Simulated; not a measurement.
# Quasiparticle gap of Bi2S2O (P4/nmm)

How far does one-shot GW move the HSE06 gap of Bi2S2O (P4/nmm)?

Program: the unnamed code. Level of theory: HSE06, then G0W0 on it, plane waves, PAW. Results are calculated unless marked as measured.

### 1. Set-up

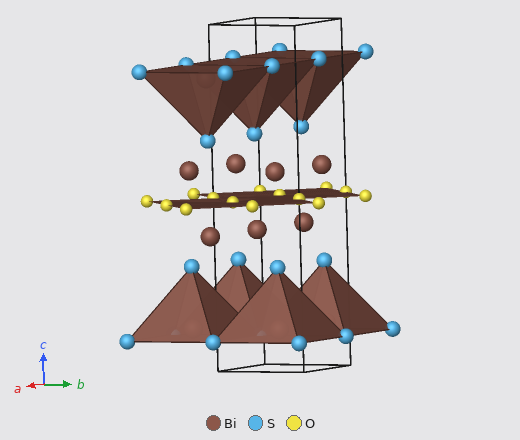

The cell as given, slightly off an axis (bismuth brown, sulfur blue, oxygen yellow). 2×1×1 cells are drawn. Some periodic images of atoms are drawn too.

Structure file:

```cif
data_structure
_symmetry_space_group_name_H-M 'P4/nmm:1'
_symmetry_Int_Tables_number 129
_cell_length_a 3.9541
_cell_length_b 3.9541
_cell_length_c 14.0506
_cell_angle_alpha 90.000
_cell_angle_beta 90.000
_cell_angle_gamma 90.000
_cell_volume 219.68
loop_
_atom_site_label
_atom_site_type_symbol
_atom_site_symmetry_multiplicity
_atom_site_Wyckoff_symbol
_atom_site_fract_x
_atom_site_fract_y
_atom_site_fract_z
_atom_site_occupancy
Bi1 Bi 2 c 0.00000 0.50000 0.86650 1
Bi2 Bi 2 c 0.50000 0.00000 0.58909 1
S1 S 2 c 0.50000 0.00000 0.89431 1
S2 S 2 c 0.00000 0.50000 0.68749 1
O1 O 2 b 0.00000 0.00000 0.50000 1
```

The cell and positions are those that the Materials Project relaxed with its own functionals (PBE, PBE+U or r2SCAN), kept fixed. Spin-orbit coupling is left out unless a step names it. The default PAW set here is soft_2. Its files were made with PBE.

### 2. The starting point: HSE06

HSE06 mixes in a quarter of exact exchange at short range.

This step: DFT, HSE06, plane waves, PAW.

File input.yaml:

```yaml
crystal:
  lattice:
    - [3.95410139, 0.0, 0.0]
    - [0.0, 3.95410139, 0.0]
    - [0.0, 0.0, 14.05057958]
  atoms:
    - { symbol: Bi, position: [0.0, 0.5, 0.86649583] }
    - { symbol: Bi, position: [0.5, 0.0, 0.13350417] }
    - { symbol: Bi, position: [0.5, 0.0, 0.58909314] }
    - { symbol: Bi, position: [0.0, 0.5, 0.41090686] }
    - { symbol: S, position: [0.5, 0.0, 0.89431341] }
    - { symbol: S, position: [0.0, 0.5, 0.10568659] }
    - { symbol: S, position: [0.0, 0.5, 0.68748752] }
    - { symbol: S, position: [0.5, 0.0, 0.31251248] }
    - { symbol: O, position: [0.0, 0.0, 0.5] }
    - { symbol: O, position: [0.5, 0.5, 0.5] }
kpoints:
  mp_grid: { grid: [4, 4, 2] }
  band_path:
    path:
      - [0.0, 0.0, 0.0]
      - [0.0, 0.5, 0.0]
      - [0.5, 0.5, 0.0]
      - [0.0, 0.0, 0.5]
      - [0.0, 0.5, 0.5]
      - [0.5, 0.5, 0.5]
    npoints: 1
hamiltonian:
  xc: hse06
scf:
  occupations: { method: fixed }
  n_extra_bands: 7
output:
  eigenvalues: true
```

Run with:

```console
$ dft run input.yaml --threads 3 --pin off --max-ram 92160MiB --backend cuda --events-out ev --progress --plain --runs-dir out --devices 1 --max-vram 13GiB
```

Numbers of over 12 decimals in the logs are rounded to 6 here.

What it wrote:

```text
scf.n_extra_bands = 7 over 48 filled bands (N_el = 96.0): the run solves 55 bands
GPUs: using 1 of 1 available (devices: 1).
Engine: dft, x86_64-unknown-linux-gnu
Pseudopotentials: kind: paw
Pseudopotential: Bi, paw, valence charge 15, recommended cutoff 420 eV (normal), Bi.paw
Pseudopotential: S, paw, valence charge 6, recommended cutoff 420 eV (normal), S.paw
Pseudopotential: O, paw, valence charge 6, recommended cutoff 420 eV (normal), O.paw
Functional definition: HSE06
  parameter a = 0.25
  parameter omega = 0.11/bohr
  exchange = pbe_x - a*pbe_x_sr(omega) + a*exact_x_sr(omega)
  correlation = pbe_c
davidson cushion auto → on  (no smearing: the cushion is to keep the highest requested band from converging to the state above it; pin scf.eigensolver.cushion to override)
device memory: the entry about to start is reckoned to put 3.2 GiB on a device that reports 73.4 GiB free (of which the cap on the GPU budget leaves the run 13.0 GiB)
GPU FFT provider: cuFFT
GPU libraries: cuBLAS 13.8.2, cuFFT 12.4.0, cuSOLVER 12.3.4
Crystal: 10 atoms, lattice volume = 219.680 Å³
Basis set: ecut = 420 eV, 4319 PW (Γ)
Bands: 55, of which v1, the nominal top of the filled ones, is band 48 counted from 1 (47 counted from 0)
Symmetry: 16 space group operations
Space group: P4/nmm (ITA 129), of the structure as read, at distance tolerance 6.0e-5 Å
k-points: 12 of 32
Non-local potential: Bi, projectors of the file, l = 0: 2, l = 1: 2, l = 2: 2, l = 3: 2
Non-local potential: S, projectors of the file, l = 0: 2, l = 1: 2, l = 2: 2
Non-local potential: O, projectors of the file, l = 0: 2, l = 1: 2, l = 2: 1
PAW form: soft (Blöchl's): semilocal exchange-correlation on the pseudo side does not see the compensation charge
PAW frozen core: Bi, regenerated for the run's functional, and the local potential with it (the file was generated under x = pbe(κ = 0.804, μ = 0.219515), c = pbe(β = 0.066725))
PAW frozen core: S, regenerated for the run's functional, and the local potential with it (the file was generated under x = pbe(κ = 0.804, μ = 0.219515), c = pbe(β = 0.066725))
PAW frozen core: O, regenerated for the run's functional, and the local potential with it (the file was generated under x = pbe(κ = 0.804, μ = 0.219515), c = pbe(β = 0.066725))
PAW one-centre angular grid: Bi, 590 points (default); XC on 64 Gauss nodes
PAW one-centre angular grid: S, 110 points (default); XC on 64 Gauss nodes
PAW one-centre angular grid: O, 110 points (default); XC on 96 Gauss nodes
Initial density: superposition of atomic densities (neutral atoms: chi_scale 0, normalization atom), corrected by the library's trained network
Initial wavefunctions: pseudopotential atomic-orbital guess
GPU buffer pool allocated for 69984 grid points (all kernels)
GPU transforms: local potential and band sums: pruned to the plane-wave sphere, on 27×27×96
Functional: x = pbe(κ = 0.804, μ = 0.219515), c = pbe(β = 0.066725), warm-up for x = pbe(κ = 0.804, μ = 0.219515) + 0.25 (exact − pbe) at short range (hse, ω = 0.207870 Å⁻¹), c = pbe(β = 0.066725); HSE06 as pw.x's `hse` composes it (authors' and Libxc's form: `xc: wpbeh`)
SCF iter   1: F=—  HF=-54330.878344 eV  |F-HF|=—  |Δ(HF+E_count)|=         —  Δρ=2.35e-3  dr2=8.38e-2  ethr=1.77e-3  ⟨swp⟩=7.8  Hψ=2937  notcnv=0
preconditioner: auto → none  [insulator: Δε(μ)=0.998 eV  Ē_g=16.033 eV  n_scr=50 (ndim 8)  ℏωp=24.5 eV  f_vac=0.004]
SCF iter   2: F=—  HF=-54330.974975 eV  |F-HF|=—  |Δ(HF+E_count)|=   9.66e-2  Δρ=5.56e-3  dr2=8.42e-1  ethr=8.73e-5  ⟨swp⟩=6.2  Hψ=2022  notcnv=0  defer=2
iter 3 solved again at ethr=6.31e-6 eV; its pass at ethr=8.73e-5 eV (dr2=6.06e-3 eV) is discarded
SCF iter   3: F=—  HF=-54330.877499 eV  |F-HF|=—  |Δ(HF+E_count)|=   9.75e-2  Δρ=1.21e-3  dr2=6.10e-3  ethr=6.31e-6  ⟨swp⟩=3.9  Hψ=3296  notcnv=0
SCF iter   4: F=—  HF=-54330.876890 eV  |F-HF|=—  |Δ(HF+E_count)|=   6.08e-4  Δρ=7.03e-4  dr2=1.26e-3  ethr=6.31e-6  ⟨swp⟩=3.5  Hψ=1593  notcnv=0
SCF iter   5: F=—  HF=-54330.877024 eV  |F-HF|=—  |Δ(HF+E_count)|=   1.34e-4  Δρ=2.66e-4  dr2=9.85e-5  ethr=1.31e-6  ⟨swp⟩=4.3  Hψ=1554  notcnv=0
SCF iter   6: F=-54330.877126 eV  HF=-54330.877126 eV  |F-HF|=2.29e-7  |Δ(HF+E_count)|=   1.02e-4  Δρ=8.09e-5  dr2=1.77e-5  ethr=1.03e-7  ⟨swp⟩=4.1  Hψ=1884  notcnv=0
SCF 1 stopped early in 6 iterations: F = -54330.877126 eV  dr2 = 1.77e-5
  greatest PAW one-centre occupation: 0.991 electrons in one spin orbital (limit 2), on the Bi atom at site 3 (counted from 0), in its partial waves of l = 2
device memory: the entry about to start is reckoned to put 4.0 GiB (of the 4.1 GiB reckoned in all, the device holds 0.1 GiB already) on a device that reports 77.5 GiB free (of which the cap on the GPU budget leaves the run 12.9 GiB)
GPU FFT provider: cuFFT
GPU libraries: cuBLAS 13.8.2, cuFFT 12.4.0, cuSOLVER 12.3.4
Initial density: handed on by an earlier stage of this run
Initial wavefunctions: those handed on with the density
GPU buffer pool allocated for 69984 grid points (all kernels)
GPU transforms: local potential and band sums: pruned to the plane-wave sphere, on 27×27×96
Functional: x = pbe(κ = 0.804, μ = 0.219515) + 0.25 (exact − pbe) at short range (hse, ω = 0.207870 Å⁻¹), c = pbe(β = 0.066725); HSE06 as pw.x's `hse` composes it (authors' and Libxc's form: `xc: wpbeh`)
Exchange kernel: α = 0.2500, screened, ω = 0.2079 Å⁻¹, Wigner–Seitz truncation, v(0) = 1038.0734 eV·Å³, q-mesh 4×4×2, nearest image of the exchange supercell L = 15.82 Å, pair-density grid 24×24×72, without the augmentation charges, whose exchange is taken in its separable form by FFT convolution over the k-point mesh (sized by the pseudopotential files, 27×27×96 at the most), smooth part of the exact exchange by density-matrix convolution in up to 5.16 GiB of GPU memory as planned if the GPU has room (build and FFT work areas not counted)
Frozen-core exchange: fock
SCF iter   1: F=—  HF=-54346.813974 eV  |F-HF|=—  |Δ(HF+E_count)|=         —  Δρ=6.34e-3  dr2=1.12e-1  ethr=1.84e-7  ⟨swp⟩=9.3  Hψ=4272  notcnv=0
preconditioner: auto → none  [insulator: Δε(μ)=1.381 eV  Ē_g=9.542 eV  n_scr=50 (ndim 8)  ℏωp=18.1 eV  f_vac=0.002]
SCF iter   2: F=—  HF=-54346.791167 eV  |F-HF|=—  |Δ(HF+E_count)|=   2.28e-2  Δρ=4.25e-3  dr2=4.06e-2  ethr=1.84e-7  ⟨swp⟩=7.1  Hψ=3306  notcnv=0
SCF iter   3: F=—  HF=-54346.787521 eV  |F-HF|=—  |Δ(HF+E_count)|=   3.65e-3  Δρ=2.19e-3  dr2=2.65e-2  ethr=1.84e-7  ⟨swp⟩=7.0  Hψ=3221  notcnv=0
SCF iter   4: F=—  HF=-54346.819417 eV  |F-HF|=—  |Δ(HF+E_count)|=   3.19e-2  Δρ=1.35e-3  dr2=5.32e-3  ethr=1.84e-7  ⟨swp⟩=6.9  Hψ=3075  notcnv=0  defer=2
SCF iter   5: F=—  HF=-54346.818077 eV  |F-HF|=—  |Δ(HF+E_count)|=   1.34e-3  Δρ=1.95e-4  dr2=2.75e-4  ethr=1.84e-7  ⟨swp⟩=4.8  Hψ=2436  notcnv=0
SCF iter   6: F=—  HF=-54346.819897 eV  |F-HF|=—  |Δ(HF+E_count)|=   1.82e-3  Δρ=4.52e-4  dr2=8.31e-4  ethr=5.87e-8  ⟨swp⟩=5.1  Hψ=2613  notcnv=0
SCF iter   7: F=-54346.819723 eV  HF=-54346.819725 eV  |F-HF|=2.54e-6  |Δ(HF+E_count)|=   1.71e-4  Δρ=5.53e-5  dr2=1.11e-5  ethr=5.87e-8  ⟨swp⟩=5.0  Hψ=2189  notcnv=0
SCF 2 stopped early in 7 iterations: F = -54346.819723 eV  dr2 = 1.11e-5
hybrid outer 1: dexx = +4.219e-2 eV, tail = 1.43e-4 eV
GPU FFT provider: cuFFT
GPU libraries: cuBLAS 13.8.2, cuFFT 12.4.0, cuSOLVER 12.3.4
GPU buffer pool allocated for 69984 grid points (all kernels)
GPU transforms: local potential and band sums: pruned to the plane-wave sphere, on 27×27×96
Exchange kernel: α = 0.2500, screened, ω = 0.2079 Å⁻¹, Wigner–Seitz truncation, v(0) = 1038.0734 eV·Å³, q-mesh 4×4×2, nearest image of the exchange supercell L = 15.82 Å, pair-density grid 24×24×72, without the augmentation charges, whose exchange is taken in its separable form by FFT convolution over the k-point mesh (sized by the pseudopotential files, 27×27×96 at the most), smooth part of the exact exchange by density-matrix convolution in up to 5.16 GiB of GPU memory as planned if the GPU has room (build and FFT work areas not counted)
Frozen-core exchange: fock
SCF iter   1: F=—  HF=-54346.818061 eV  |F-HF|=—  |Δ(HF+E_count)|=         —  Δρ=8.12e-5  dr2=2.33e-5  ethr=7.47e-7  ⟨swp⟩=2.8  Hψ=1485  notcnv=0
preconditioner: auto → none  [insulator: Δε(μ)=1.387 eV  Ē_g=9.513 eV  n_scr=50 (ndim 8)  ℏωp=18.1 eV  f_vac=0.004]
iter 2 solved again at ethr=4.30e-10 eV; its pass at ethr=2.23e-8 eV (dr2=4.13e-7 eV) is discarded
SCF iter   2: F=—  HF=-54346.818059 eV  |F-HF|=—  |Δ(HF+E_count)|=   2.15e-6  Δρ=1.91e-5  dr2=8.99e-7  ethr=4.30e-10  ⟨swp⟩=3.8  Hψ=3809  notcnv=0
SCF iter   3: F=—  HF=-54346.818063 eV  |F-HF|=—  |Δ(HF+E_count)|=   3.49e-6  Δρ=1.58e-5  dr2=6.86e-7  ethr=4.30e-10  ⟨swp⟩=5.1  Hψ=2263  notcnv=0
SCF iter   4: F=-54346.818062 eV  HF=-54346.818062 eV  |F-HF|=1.07e-8  |Δ(HF+E_count)|=   1.49e-7  Δρ=1.82e-6  dr2=2.32e-8  ethr=4.30e-10  ⟨swp⟩=3.6  Hψ=1694  notcnv=0
SCF 3 converged in 4 iterations: F = -54346.818062 eV  dr2 = 2.32e-8
hybrid outer 2: dexx = +3.493e-6 eV, tail = 7.97e-8 eV, Δε = 4.05e-3 eV (about 1.25e-4 eV left of the loop's levels)
the search or the solves at the SCF's close seem to have found levels that the self-consistency loop had missed (the run counts 1). By its estimate they hold under 1e-12 electrons; where the run keeps them, the occupations were computed again with them
device memory: the entry about to start is reckoned to put 1.2 GiB on a device that reports 49.9 GiB free (of which the cap on the GPU budget leaves the run 13.0 GiB)
NSCF: frozen V_eff on 6 k-points
hybrid SCF converged: 2 outer / 11 inner (+6 warm-up), last move |dexx| = 3.49e-6 eV, tail = 7.97e-8 eV
Stability not checked: this state was not tested for a lower state beside it, because the functional holds exact exchange (a hybrid, or Hartree-Fock), whose exchange loop this test does not read (fock_operator; see scf.lower_state_search)
Free energy (F): -54346.818062 eV
Frozen-core exchange: fock
Harris-Foulkes:  -54346.818062 eV  (|F-HF|=1.07e-8)
Internal energy: -54346.818062 eV  (E = F + TS)
E sigma→0 (E₀):  -54346.818062 eV
Fermi energy:    8.232623 eV
--- Per-component energies (eV) ---
  E_band       = -578.023065
  E_kinetic    = 1974.655047
  E_local      = -8850.894261  (includes V_loc(G=0)·N_el)
  E_nonlocal   = 2468.166260
  E_hartree    = 3173.776059
  E_xc         = -918.362948
  E_vxc        = -893.493786  (∫ρ·V_xc dr)
  E_exx        = -223.043206  (= α·E_x^exact, valence–valence)
  E_paw        = -45391.116935  (= ΣΔE_a)
  E_vpaw       = -1177.927431  (= ΣTr[D̂ρ^β])
  E_aug_tail   = 0.003101  (compensation charges beyond the density's cutoff)
  E_ewald      = -6580.180271
  E_core_change = 0.179093  (= ΣΔE_core)
  E_smearing   = -0.000000  (= −TS)
  E_closure    = -0.000000  (closes the sum)
  Σ components = -54346.818062   (vs F -54346.818062, Δ=7.28e-12)
--- Band table (eV; the first three rows and the last of 12) ---
  k-point 0: bands = [... 44 lower, 6.8592, 7.0575, 7.1036, 7.1036, 10.2817, 11.0704, 12.8211, 13.0181, ... 3 higher]
  k-point 1: bands = [... 44 lower, 6.8362, 6.9437, 7.1257, 7.1257, 10.3836, 11.2013, 12.7639, 13.0665, ... 3 higher]
  k-point 2: bands = [... 44 lower, 6.9830, 7.1664, 7.2219, 7.3186, 11.3463, 11.6355, 11.6389, 11.9073, ... 3 higher]
  k-point 11: bands = [... 44 lower, 6.2426, 6.2426, 6.8213, 6.8213, 11.9466, 11.9466, 12.6756, 12.6756, ... 3 higher]
```

Elapsed: 34 s, on 1 × NVIDIA H100 80GB HBM3 (shared by 6 runs) with 3 threads of AMD EPYC 7R13 (Zen 3), shared host; peak memory 1.6 GiB; 49 s of CPU time.

This step gave:

```yaml
gap: 1.387 eV
valence_top_at: X
conduction_bottom_at: X
least_direct_gap: 1.387 eV
exact_exchange_fraction: 0.25
```

Over mesh and listed points the gap is 1.387 eV, direct, at k = (0.000, 0.500, 0.000).

(Continued in part 2 of 2.)

[Paths, hosts, dates, memory and timing lines, banners, echoed tables and standing remarks are left out of the program output.]

[Logs are printed without paths, hosts, clocks, repeated set-up lines and the standing remarks that a program may print on its own settings, such as how far it seeks lower states.]

[Runs of the session that timed out or met a known fault of the program may be left out.]

[Cells called generated may have been cut or substituted from an entry of the Crystallography Open Database or the Materials Project.]

[Hosts, paths, dates, database ids (printed as entryN), source tags and the programs' standing remarks are cut or masked in the printed files.]

[Where an RPA ε∞ is given, it is that of the G0W0 mesh and is not shown converged in it. Names of k-points follow the symmetry that the program found, which can be lower than the space group named. Band edges on a path are those of the sampled points; other points can move an edge, and change direct to indirect where valleys lie close.]

[Hybrid gaps are those of their k-mesh and are not shown converged in it.]
